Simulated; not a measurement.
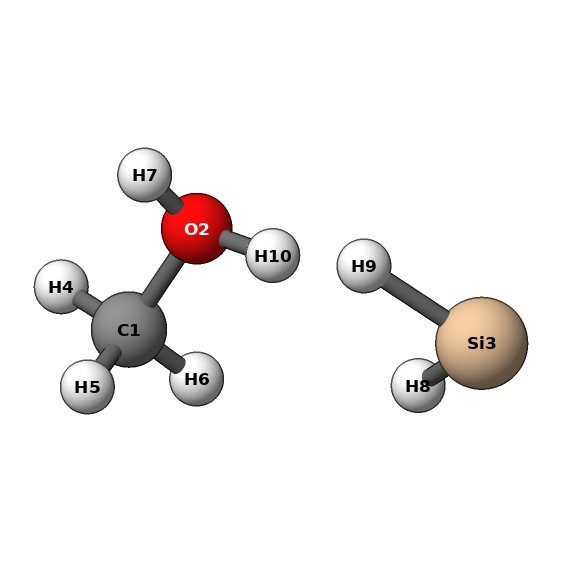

The questions are on Mulliken charges. State: charge +1, singlet. The geometry was computed by an optimisation with PBE0-D4/def2-TZVP. No frequency run is at hand to confirm it as a minimum. Method: RKS PBE0-D4/def2-TZVP.

List the Mulliken charges.

```tsv
atom	value (e)
C1	−0.23
O2	−0.25
Si3	0.30
H4	0.20
H5	0.20
H6	0.20
H7	0.41
H8	−0.01
H9	−0.04
H10	0.23
```

Mulliken values depend strongly on the basis set and can even reverse the polarity of a bond.

The PBE0-D4/def2-TZVP run behind this (10 atoms in its input) took 38 s of wall time on 2 threads of Arm Neoverse V1. The host was shared with other jobs. The program was a development build.
